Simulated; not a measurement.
# Mg_i in MgS: formation energy and charge states

A Mg interstitial, placed in a void with 6 neighbours (Mg_i) in MgS (F4̄3m), in a supercell of 54 atoms. The total energies were computed with r²SCAN. Formation energies are given under S-rich conditions. Each straight piece belongs to one charge state, whose charge is the slope; dots mark the transition levels.

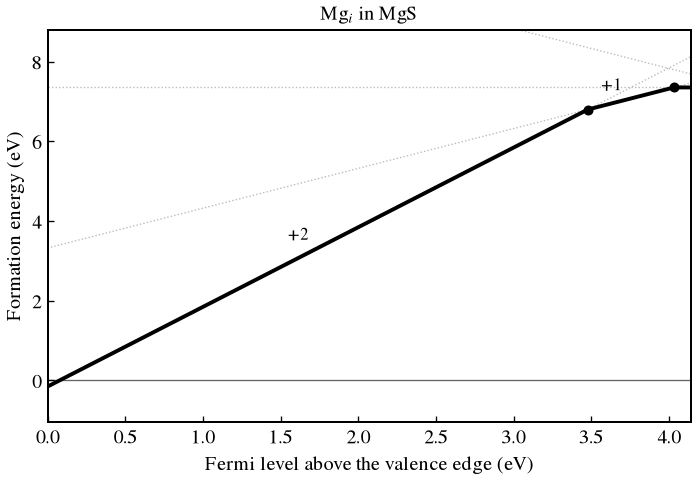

## Questions

1. Which charge state is the lowest with the Fermi level 0.8 eV above the valence edge, and what does the defect cost there?
2. Where is the level ε(+2/+1)?
3. Does it act as a donor or an acceptor when the Fermi level is in the middle of the gap?

## Answers

1. +2, at 1.44 eV.
2. 3.48 eV above the valence edge, which is 0.66 eV below the conduction edge.
3. As a donor: it is positively charged.

Levels within about 0.2 eV of a band edge can't be told from shallow ones in a cell of 54 atoms. Where a line runs below zero the crystal would take up the defect until the Fermi level has moved. Charge states from +2 to −1 were run. Only this site was run; in some charge states another one may be lower. The corrections for finite cell size reach 1.40 eV. The gap is 4.14 eV in r²SCAN, as a rule still less than the measured one. The host's structure is taken as given; whether MgS has it at room conditions isn't tested. Compounds other than the host aren't considered in these limits.

Wall times in the study that this comes from, which may hold more runs than are used here, all on 4 threads of Arm Neoverse V1, shared host:

| run | level | formula | atoms | charge | k-mesh | cutoff | runs | wall time |
| --- | --- | --- | --- | --- | --- | --- | --- | --- |
| relaxation of atoms | r2SCAN, spin-polarised | Mg28S27 | 55 | -1 | 1×1×1 | 500 eV | 1 | 27 min |
| relaxation of atoms | r2SCAN | Mg28S27 | 55 | 0 | 1×1×1 | 500 eV | 1 | 5.4 min |
| relaxation of atoms | r2SCAN, spin-polarised | Mg28S27 | 55 | +1 | 1×1×1 | 500 eV | 1 | 18 min |
| relaxation of atoms | r2SCAN | Mg28S27 | 55 | +2 | 1×1×1 | 500 eV | 1 | 5.2 min |
| relaxation of atoms | r2SCAN, spin-polarised | Mg28S27 | 55 | 0 | 1×1×1 | 500 eV | 1 | 20 min |
| relaxation of atoms and bands | r2SCAN | MgS | 2 | 0 | 3×3×3 | 500 eV | 1 | 4.3 s |
| SCF and fields at the nuclei, from a saved state | r2SCAN, spin-polarised | Mg28S27 | 55 | -1 | 2×2×2 | 500 eV | 1 | 7.1 min |
| SCF, from a saved state | r2SCAN | Mg28S27 | 55 | 0 | 2×2×2 | 500 eV | 4 | 2.6 to 3.5 min each |
| SCF and fields at the nuclei, from a saved state | r2SCAN, spin-polarised | Mg28S27 | 55 | +1 | 2×2×2 | 500 eV | 1 | 7.8 min |
| SCF, from a saved state | r2SCAN | Mg28S27 | 55 | +2 | 2×2×2 | 500 eV | 1 | 2.5 min |
| SCF and fields at the nuclei, from a saved state | r2SCAN, spin-polarised | Mg28S27 | 55 | 0 | 2×2×2 | 500 eV | 1 | 8.6 min |
| SCF and bands | r2SCAN | MgS | 2 | 0 | 6×6×6 | 500 eV | 1 | 4.3 s |
| place-levels (post-processing) | r2SCAN | Mg28S27 | 55 | 0 | – | – | 1 | 0.56 s |

Each time is that of one step. Some steps read the files of earlier runs, which need not all be listed here.
